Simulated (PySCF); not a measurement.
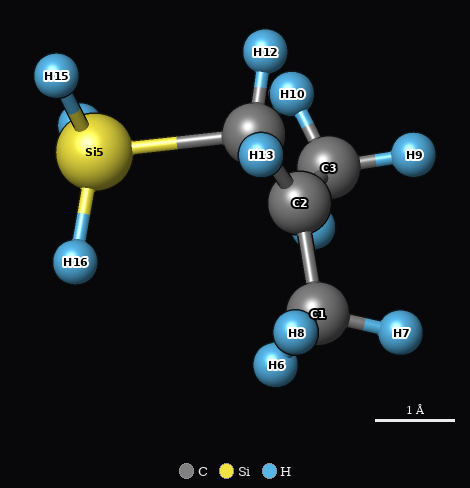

Fig. 1: The input geometry (ball-and-stick view, seen at a tilt; atoms are numbered from 1 in the order of the input). Bond lengths as drawn: C–C 1.39 to 1.47 Å, C–H 1.08 to 1.09 Å, C–Si 2.07 Å and H–Si 1.46 Å.

## C4H11Si (charge +1): geometry relaxation

System: C4H11Si, charge +1.
Method: B3LYP-D3(BJ)/def2-SVP geometry optimisation from the GFN2-xTB point and Hessian, gas phase (PySCF 2.14.0).

### Input file
```
{"job": {"xc": "B3LYP", "basis": "def2-SVP", "kind": "refine"}, "charge": 1, "multiplicity": 1}
C     -1.316188    -0.975896    -0.571324
C     -0.581710     0.204153    -0.094615
C     -1.038212     0.839346     1.149933
C      0.529745     0.687042    -0.777795
Si     2.110457    -0.394708     0.002938
H     -1.309073    -1.763273     0.184341
H     -2.368739    -0.719909    -0.709529
H     -0.925858    -1.365785    -1.507066
H     -1.904365     1.464852     0.913378
H     -0.285747     1.489998     1.588076
H     -1.384609     0.110822     1.880731
H      0.820360     1.708318    -0.558837
H      0.593817     0.438202    -1.830833
H      2.070831    -0.099982     1.431510
H      3.196464     0.216852    -0.749501
H      1.784838    -1.776898    -0.332068
```

The first line tells a small driver script what to run in PySCF; the rest is the geometry in Å.

Run on 1 CPU thread, shared host.

Launched with:
```bash
OMP_NUM_THREADS=1 python <driver script> task.json out
```

### Output
```
step      E/eV     max force
  0    -12193.27907   0.8957
  1    -12193.35061   0.2924
  2    -12193.35393   0.0803
  3    -12193.35431   0.0122
```

### Trajectory as extended XYZ (Å, eV, eV/Å), 4 frames, from step=0 to step=3
```
16
Properties=species:S:1:pos:R:3:forces:R:3 step=0 energy=-12193.27907
C    -1.3162   -0.9759   -0.5713    0.2040  -0.0470  -0.2750
C    -0.5817    0.2042   -0.0946   -0.4060  -0.2050   0.3010
C    -1.0382    0.8393    1.1499    0.2670   0.0010   0.1310
C     0.5297    0.6870   -0.7778    0.4920  -0.0290  -0.0390
Si    2.1105   -0.3947    0.0029   -0.7580   0.4020  -0.2570
H    -1.3091   -1.7633    0.1843   -0.0120  -0.2900   0.3560
H    -2.3687   -0.7199   -0.7095   -0.4480   0.1580   0.0060
H    -0.9259   -1.3658   -1.5071    0.1150  -0.1770  -0.3390
H    -1.9044    1.4649    0.9134   -0.3860   0.2330  -0.1890
H    -0.2857    1.4900    1.5881    0.2510   0.2680   0.1780
H    -1.3846    0.1108    1.8807   -0.1630  -0.2900   0.2710
H     0.8204    1.7083   -0.5588    0.2360   0.4740   0.2210
H     0.5938    0.4382   -1.8308    0.0910  -0.2520  -0.5080
H     2.0708   -0.1000    1.4315    0.0900   0.0410   0.3970
H     3.1965    0.2169   -0.7495    0.4060   0.1170  -0.1820
H     1.7848   -1.7769   -0.3321    0.0210  -0.4040  -0.0710
16
Properties=species:S:1:pos:R:3:forces:R:3 step=1 energy=-12193.35061
C    -1.3157   -0.9875   -0.5781   -0.0740  -0.0680   0.0300
C    -0.5828    0.1968   -0.0848   -0.0180   0.0620  -0.0510
C    -1.0414    0.8433    1.1625   -0.0680  -0.0050   0.0780
C     0.5410    0.6950   -0.7792   -0.0800   0.0770  -0.0580
Si    2.0665   -0.3680   -0.0216    0.2670  -0.1040   0.0580
H    -1.3052   -1.7823    0.1908   -0.0060   0.0180  -0.0110
H    -2.3842   -0.7190   -0.6896    0.0340  -0.0020   0.0100
H    -0.9373   -1.3805   -1.5289    0.0160   0.0050  -0.0140
H    -1.9126    1.4736    0.8808    0.0410  -0.0310  -0.0030
H    -0.2921    1.5068    1.6133    0.0130   0.0110  -0.0120
H    -1.4198    0.1169    1.8984   -0.0020   0.0120  -0.0190
H     0.8400    1.7269   -0.5385    0.0090  -0.0430  -0.0060
H     0.6018    0.4364   -1.8475    0.0170   0.0030   0.0360
H     2.1016   -0.1062    1.4364   -0.0530   0.0150  -0.0250
H     3.2223    0.2021   -0.7516   -0.0390   0.0210  -0.0080
H     1.8099   -1.7911   -0.3430   -0.0560   0.0310  -0.0050
16
Properties=species:S:1:pos:R:3:forces:R:3 step=2 energy=-12193.35393
C    -1.3222   -0.9885   -0.5769   -0.0040  -0.0050   0.0220
C    -0.5856    0.1967   -0.0842    0.0210  -0.0120   0.0110
C    -1.0455    0.8411    1.1664   -0.0170   0.0090  -0.0130
C     0.5396    0.6923   -0.7762    0.0440  -0.0030  -0.0030
Si    2.0929   -0.3717   -0.0227   -0.0780   0.0190  -0.0010
H    -1.3310   -1.7753    0.1998    0.0000   0.0150  -0.0190
H    -2.3850   -0.7087   -0.7073    0.0110  -0.0050  -0.0020
H    -0.9322   -1.3912   -1.5198   -0.0040   0.0050   0.0040
H    -1.9164    1.4690    0.8819    0.0200  -0.0120   0.0120
H    -0.2959    1.5065    1.6153   -0.0080  -0.0050  -0.0060
H    -1.4231    0.1130    1.9004    0.0020   0.0070  -0.0080
H     0.8471    1.7203   -0.5324   -0.0110  -0.0150  -0.0130
H     0.6084    0.4294   -1.8422   -0.0040   0.0140   0.0140
H     2.1035   -0.0980    1.4320    0.0150  -0.0070  -0.0020
H     3.2305    0.2146   -0.7650   -0.0050  -0.0020   0.0010
H     1.8068   -1.7865   -0.3496    0.0170  -0.0030   0.0030
16
Properties=species:S:1:pos:R:3:forces:R:3 step=3 energy=-12193.35431
C    -1.3187   -0.9893   -0.5757   -0.0010   0.0070  -0.0100
C    -0.5837    0.1976   -0.0853   -0.0010   0.0010   0.0000
C    -1.0442    0.8428    1.1641    0.0000  -0.0040   0.0020
C     0.5405    0.6942   -0.7786   -0.0070  -0.0030   0.0060
Si    2.0837   -0.3731   -0.0201   -0.0060   0.0070  -0.0060
H    -1.3129   -1.7798    0.1960    0.0000  -0.0050   0.0060
H    -2.3845   -0.7166   -0.6924    0.0010  -0.0010   0.0010
H    -0.9367   -1.3844   -1.5248    0.0000  -0.0010   0.0020
H    -1.9111    1.4746    0.8791    0.0010  -0.0010  -0.0010
H    -0.2931    1.5049    1.6147   -0.0010   0.0010   0.0010
H    -1.4262    0.1159    1.8967    0.0010   0.0030  -0.0010
H     0.8460    1.7225   -0.5365    0.0030   0.0010   0.0020
H     0.6084    0.4328   -1.8444    0.0020  -0.0020  -0.0010
H     2.0975   -0.1058    1.4355    0.0000   0.0010   0.0010
H     3.2219    0.2155   -0.7593    0.0060  -0.0030   0.0010
H     1.8052   -1.7887   -0.3497    0.0010  -0.0010  -0.0010
```

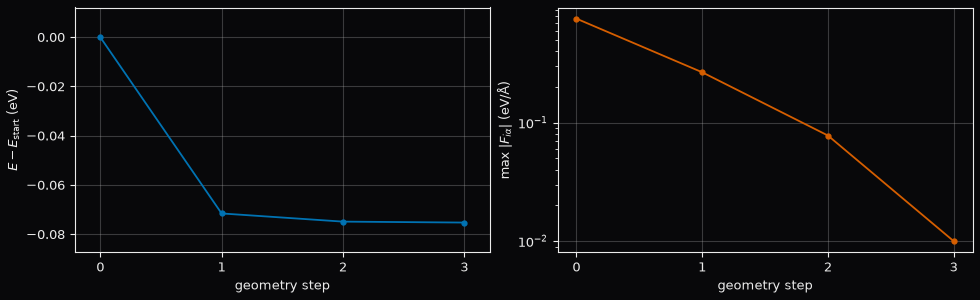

Fig. 2: Progress of the relaxation, step by step (steps are counted from 0).

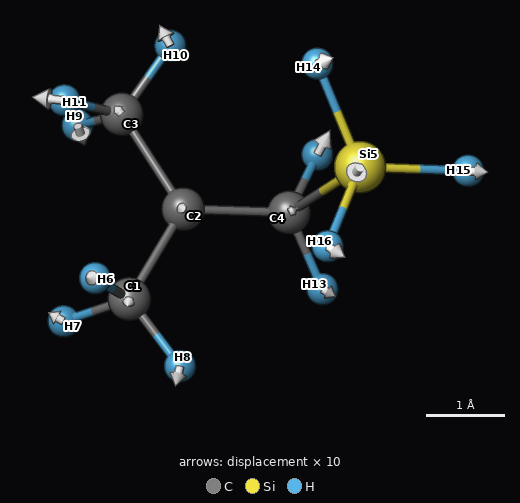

Fig. 3: The starting structure with the displacements as white arrows, magnified 10 times (ball-and-stick view, seen at an oblique angle). The two geometries are laid on each other by the best rigid fit. The atom that moves furthest after the best rigid fit is H11 (0.045 Å). Largest moves by element: H 0.045 Å, Si 0.041 Å, C 0.016 Å. Distances before and after: C4–Si5 2.068 → 2.024 Å, Si5–H14 1.459 → 1.480 Å, C2–C4 1.391 → 1.411 Å, C4–H12 1.084 → 1.100 Å. Among the angles that change: C4–Si5–H14 104.1° → 106.3°, C2–C3–H9 108.1° → 105.9°. After 3 geometry steps the energy has fallen by 0.075 eV. The largest force component goes from 0.76 to 0.01 eV/Å. (Atoms are counted from 1 in the order of the input.)

### Key numbers

```csv
quantity,value
outcome,converged
total energy,−448.097510 hartree
wall time,31 s
peak memory,0.6 GiB
```

Hardware: one thread of Arm Neoverse V2. The machine was shared with other jobs.
